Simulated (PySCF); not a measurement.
```xyz
12
charge -1, multiplicity 1
C     2.3823    1.2438    1.3621
C     1.4813    0.2576    1.1902
F     1.5932   -0.9229    1.7866
C     0.3559    0.3610    0.2105
C    -1.1122    0.3896    0.6402
Se   -2.0698    1.2859   -0.8160
H     1.9845    2.1188    0.6810
H     3.1973    1.1183    2.1063
H     0.6567   -0.3871   -0.5969
H     0.5627    1.3416   -0.4401
H    -1.4584   -0.6326    0.9585
H    -1.2644    1.1794    1.3944
```

Geometry: a frame of a GFN2-xTB molecular-dynamics simulation, not a minimum.

Work out the structure from the coordinates.

Formula C₄H₆FSe⁻. Its SMILES string is `C=C(F)CC[Se-]`. It has no ring. Among its groups: alkene, C–F bond. Coordination: 2 C trigonal planar; 2 C tetrahedral.

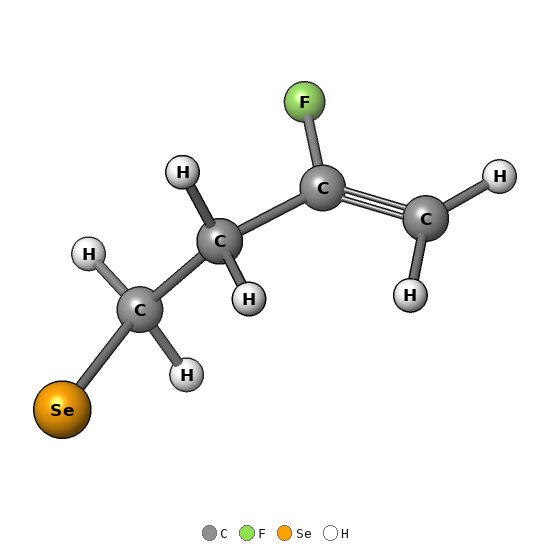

Run time: the PBE0/pcSseg-1 NMR shielding run behind this (12 atoms in its input) took 47 s of wall time on one thread (processor not recorded).
